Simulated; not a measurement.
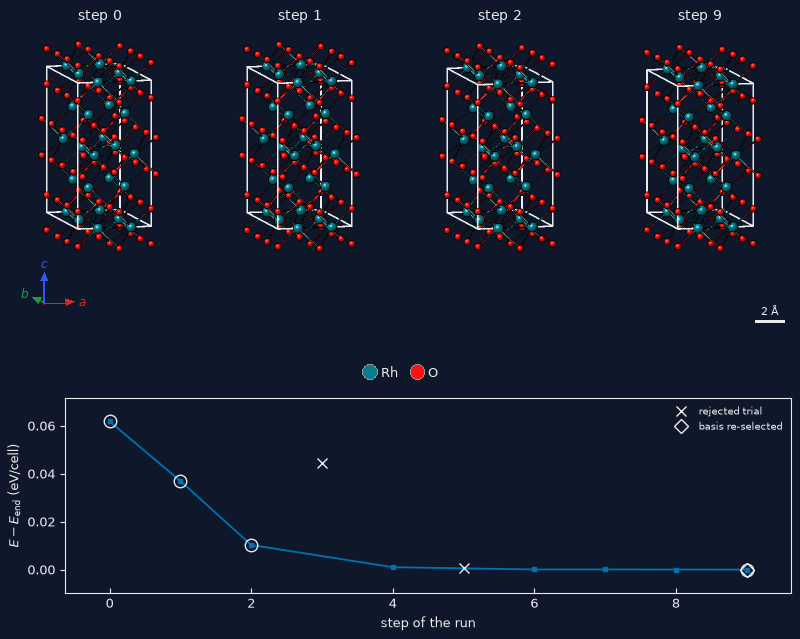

Frames of a relaxation of a crystal of Rh2O3 (built on the K2P3-69 type type), marked on the history of the run. Style: ball-and-stick. Shown: the conventional cell (4 times the calculation's cell), slightly off an axis. Lengths and directions refer to the drawn axes.

Computed with an electronic-structure code, DFT, r2SCAN+rVV10, plane waves, PAW.

Input file:
```yaml
crystal:
  lattice:
    - [0.0, 2.6596066418, 5.1704437182]
    - [4.1768723418, 0.0, 5.1704437182]
    - [4.1768723418, 2.6596066418, 0.0]
  atoms:
    - { symbol: Rh, position: [0.75, 0.75, 0.75] }
    - { symbol: Rh, position: [0.25, 0.25, 0.25] }
    - { symbol: Rh, position: [0.2735745222, 0.7264254778, 0.2735745222] }
    - { symbol: Rh, position: [0.7264254778, 0.2735745222, 0.7264254778] }
    - { symbol: O, position: [0.2212208944, 0.5290558362, 0.7787791056] }
    - { symbol: O, position: [0.4709441638, 0.7787791056, 0.5290558362] }
    - { symbol: O, position: [0.7787791056, 0.4709441638, 0.2212208944] }
    - { symbol: O, position: [0.5290558362, 0.2212208944, 0.4709441638] }
    - { symbol: O, position: [0.8795022857, 0.8795022857, 0.1204977143] }
    - { symbol: O, position: [0.1204977143, 0.1204977143, 0.8795022857] }
kpoints:
  mp_grid: { grid: [6, 6, 6] }
hamiltonian:
  xc: r2scan
  dispersion: rvv10
scf:
  occupations: { method: fermi_dirac, width: 0.03 }
relax:
  f_tol: 0.01
  cell: {}
  max_steps: 120
```

Launched with:
```bash
dft run input.yaml --threads 4 --pin off --max-ram 4608MiB --backend cpu --events-out ev --progress --plain --runs-dir out
```

Describe the path.

Over 6 accepted moves (9 points after the start) the energy falls by 61.8 meV per cell of the calculation. The largest force component goes from 0.2 to 0.00062 eV/Å. The pressure goes from 0.90 to 0.00 GPa. The line search rejected the trial steps at points 3, 5 of the run. At 1 point the geometry stayed and the basis and grid were re-selected for the new cell (energy shift of less than 0.05 meV per cell of the calculation at most each time). The largest moves relative to the cell, 0.033 Å, are those of O5, O6, O7 and O8. O6 goes along [0 −1 2]. Largest moves by element: O 0.033 Å, Rh 0.012 Å. The drawn cell changes as follows: a 5.319 → 5.469 Å (+2.8 %), b 8.354 → 8.269 Å (−1.0 %), c 10.341 → 10.105 Å (−2.3 %); the volume changes by −0.6 %. Among the contacts that change: Rh3–Rh4 2.409 → 2.501 Å, Rh1–Rh2 2.660 → 2.734 Å, Rh3–O5 2.184 → 2.210 Å, Rh1–O5 2.022 → 2.001 Å. Among the angles between lasting bonds that change: O5–Rh2–O7 97.7° → 93.8°, Rh1–O6–Rh2 82.3° → 86.2°, O5–Rh2–O8 100.4° → 103.9°. The space group stays Fmmm (No. 69). Cost: 2.1 min on 4 threads of Arm Neoverse V2, on a shared host, peak memory 1.2 GiB. From step 0 to 1: volume −0.5 %, energy −24.8 meV per cell of the calculation. From step 1 to 2: O atoms move most (0.02 Å), volume −0.4 %, energy −26.7 meV per cell of the calculation. From step 2 to 9: O atoms move most (0.02 Å), volume +0.3 %, energy −10.3 meV per cell of the calculation.

```csv
step,"E − E(0), meV/atom","largest force component, eV/Å","pressure, GPa","volume, Å³/atom",note
0,0.00,0.2001,0.90,11.488,
1,-2.48,0.1521,0.36,11.432,
2,-5.15,0.1802,0.01,11.391,
3,-1.74,0.2592,-0.11,11.347,rejected
4,-6.08,0.0700,-0.46,11.440,
5,-6.10,0.0887,0.46,11.402,rejected
6,-6.18,0.0144,0.02,11.420,
7,-6.17,0.0150,-0.03,11.427,
8,-6.18,0.0006,0.00,11.424,
9,-6.18,0.0006,0.00,11.424,"same geometry, new basis"
```
